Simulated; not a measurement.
# C2H5AlFNS: shift of H9 from C1 to S2

Wanted: the energy profile along the shift of H9 from C1 to S2, from relaxed end points and a band of images. SMILES of the start: CS[C]1(F)[NH][AlH]1.

Program: an electronic-structure code. Level of theory: RKS PBE0-D4/def2-SVP. These are calculated values, not measurements.

## (1) The structure to begin with

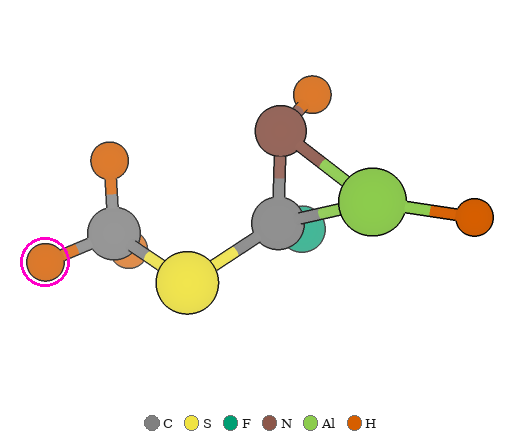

The starting structure, seen from a chosen angle (carbon grey, sulfur yellow, fluorine teal, nitrogen brown, aluminium green, hydrogen orange). Ringed: H9.

Structure file:

```xyz
11

C    -1.7617    0.3602   -0.8500
S    -1.1205    0.6995    0.7943
C     0.3351   -0.3147    0.5092
F     0.2393   -1.6338    0.1834
N     1.3661    0.3459   -0.3412
Al    1.9162    0.1584    1.5272
H    -1.9914   -0.6738   -0.9970
H    -1.0642    0.7724   -1.6486
H    -2.7567    0.9850   -0.9197
H     1.9121   -0.3634   -0.8286
H     2.9912   -0.3928    2.5916
```

## (2) Relaxing end A

Input file input.yaml:

```yaml
crystal:
  periodic: [false, false, false]
  atoms:
    - { symbol: C, position_ang: [-1.7617, 0.3602, -0.85] }
    - { symbol: S, position_ang: [-1.1205, 0.6995, 0.7943] }
    - { symbol: C, position_ang: [0.3351, -0.3147, 0.5092] }
    - { symbol: F, position_ang: [0.2393, -1.6338, 0.1834] }
    - { symbol: "N", position_ang: [1.3661, 0.3459, -0.3412] }
    - { symbol: Al, position_ang: [1.9162, 0.1584, 1.5272] }
    - { symbol: H, position_ang: [-1.9914, -0.6738, -0.997] }
    - { symbol: H, position_ang: [-1.0642, 0.7724, -1.6486] }
    - { symbol: H, position_ang: [-2.7567, 0.985, -0.9197] }
    - { symbol: H, position_ang: [1.9121, -0.3634, -0.8286] }
    - { symbol: H, position_ang: [2.9912, -0.3928, 2.5916] }
basis:
  gaussian: { orbitals: def2-SVP }
hamiltonian:
  xc: pbe0
  dispersion: d4
relax:
  f_tol: 0.02
  max_steps: 50
```

Launch:

```
dft run input.yaml --threads 2 --pin off --max-ram 3072MiB --backend cpu --events-out ev --progress --plain --runs-dir out
```

What it wrote (excerpt; [...] marks lines left out):

```text
Warning: RAYON_NUM_THREADS=2 ignored (pool sized by the plan → 2); use --threads N
[...]
Functional definition: PBE0
[...]
1250 factors; integrals over basis functions are off by at most 3.3e-4 eV
[...]
mean field -23768.11095293 eV, -873.4619669158 hartree, gradient 2.9e-5 eV, S^2 0.000000; 0 other end points of the search recorded, 0 dependent functions left out
[...]
reference -23768.11098384 eV, -873.4619680520 hartree; 31, 31 occupied and 86, 86 virtual orbitals, 1250 factors
relax step   1: F+E_penalty+E_count = -23768.34820142 eV  Δ(F+E_penalty+E_count) = +0.000e0 eV  max|allowed force component| = 3.514e0 eV/Å  Δτ_max = 0.0000 Å  (30 SCF iters, accepted)
[...]
Atom 3 at    -0.063498    -1.794767     0.371687 Å, force     0.010586     0.002279     0.002497 eV/Å
Atom 4 at     1.467201    -0.082767    -0.084830 Å, force     0.000770     0.003968    -0.008742 eV/Å
Atom 5 at     2.009184    -0.091683     1.577047 Å, force    -0.015057    -0.008350     0.001831 eV/Å
Atom 6 at    -1.845150    -0.610216    -1.214831 Å, force    -0.000862    -0.002536    -0.000538 eV/Å
Atom 7 at    -0.996507     0.924232    -1.633215 Å, force     0.000295     0.000336    -0.002105 eV/Å
Atom 8 at    -2.660561     0.966559    -0.986471 Å, force    -0.001379     0.000571    -0.001255 eV/Å
Atom 9 at     1.403982     0.034777    -1.091647 Å, force     0.001001    -0.000777     0.004103 eV/Å
Atom 10 at     3.230412     0.114948     2.542296 Å, force    -0.000201     0.001162    -0.004031 eV/Å
Dipole moment:     0.443182     0.213734    -0.070980 e Å
```

It took 1.7 min on 2 threads of Arm Neoverse N1, shared host; peak memory 0.29 GiB.

Relaxation path:

```csv
step,energy from step 1 (eV),largest force component (eV/Å)
1,0.0000,3.5139
2,-0.6223,1.4429
3,-0.8434,1.5985
4,-0.9923,1.1622
5,-1.1150,1.3718
6,-1.1910,1.8829
7,-1.2763,0.8003
8,-1.2979,0.6821
9,-1.3118,0.4244
10,-1.3179,0.1523
11,-1.3191,0.0245
12,-1.3194,0.0506
13,-1.3195,0.0151
```

Step 1 is the start.

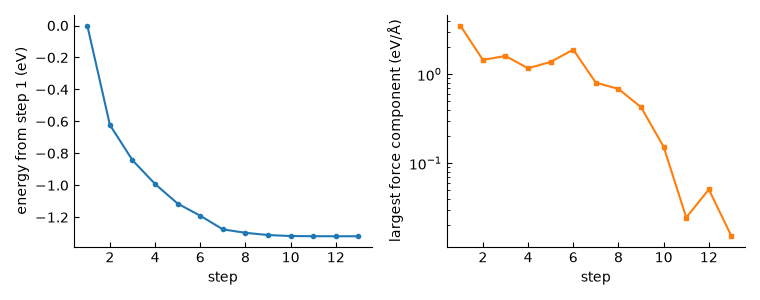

How energy and force went from step to step.

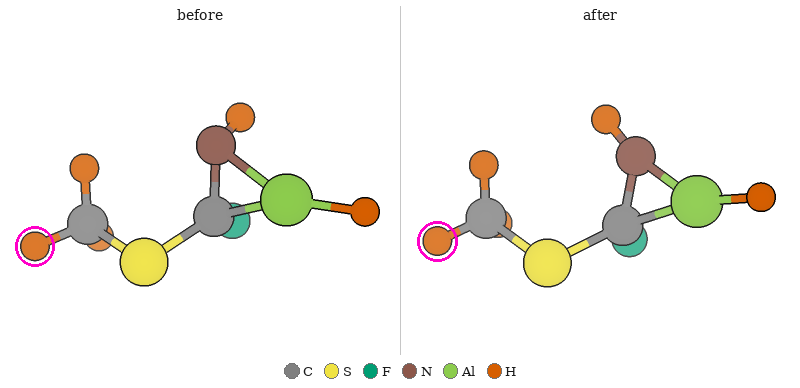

Before and after, at one scale.

After: Bond lengths: C1–S2 1.812 Å, S2–C3 1.795 Å, C3–F4 1.386 Å, C3–N5 1.441 Å, C3–Al6 1.938 Å, N5–Al6 1.748 Å, C1–H7 1.099 Å, C1–H8 1.101 Å, C1–H9 1.099 Å, N5–H10 1.016 Å, Al6–H11 1.570 Å. Angles (14 of 19 angles, heavy atoms first): C1–S2–C3 100.4°, S2–C3–F4 109.0°, S2–C3–N5 119.2°, S2–C3–Al6 123.4°, F4–C3–N5 111.9°, F4–C3–Al6 123.6°, N5–C3–Al6 60.2°, C3–N5–Al6 74.2°, C3–Al6–N5 45.6°, S2–C1–H7 109.9°, S2–C1–H8 111.8°, S2–C1–H9 107.4°, C3–N5–H10 121.5°, Al6–N5–H10 164.2°.

(Part 1 of 4 ends here.)
